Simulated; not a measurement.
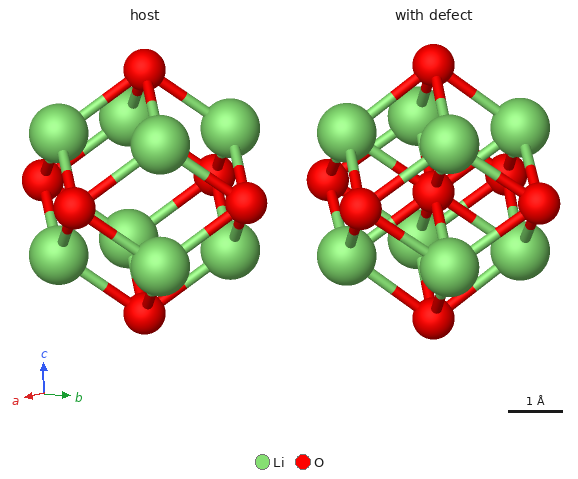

Left: perfect Li$_{2}$O. Right: the same region with one point defect, after relaxing the atoms in a supercell of 96 sites. The picture is a ball-and-stick view of the atoms within 3.3 Å of one point, seen from a free direction.

These are results of DFT, PBEsol, PAW, plane waves, not measurements. Settings: plane-wave cutoff 420 eV; k-point mesh 1 × 1 × 1; mesh shifted by (0.25, 0.25, 0.25); collinear spin. Fermi-Dirac smearing of 0.01 eV. A uniform background neutralises the charged cell. The axes drawn are those of the host's conventional cell.

Which defect is it?

An extra oxygen atom is put between the host's atoms (an interstitial).

The charge state of the cell is +1.

What does the relaxation do around it?

The O atom starts with 8 Li at 1.98 to 1.99 Å, 6 O at 2.29 Å around its place and ends with 8 Li at 2.00 to 2.01 Å, 6 O at 2.38 Å. Of the host's atoms, an oxygen atom moves furthest from its site, by 0.09 Å. The cell's net moment is 3.00 μB.

Limits of the set-up: the cell is charged, on a uniform background, and energies carry no finite-size correction.

Cost: the PBEsol relaxation behind this (97 atoms in its input) took 4 s of wall time on one NVIDIA GB200 GPU, with 8 threads of Arm Neoverse V2. Command: `dft run in.yaml --threads 8 --pin off --max-ram 118750MiB --runs-dir r --events-out ev --progress --plain --backend cuda --devices 0, --max-vram 170GiB`. The machine was shared, and the program was a development build.
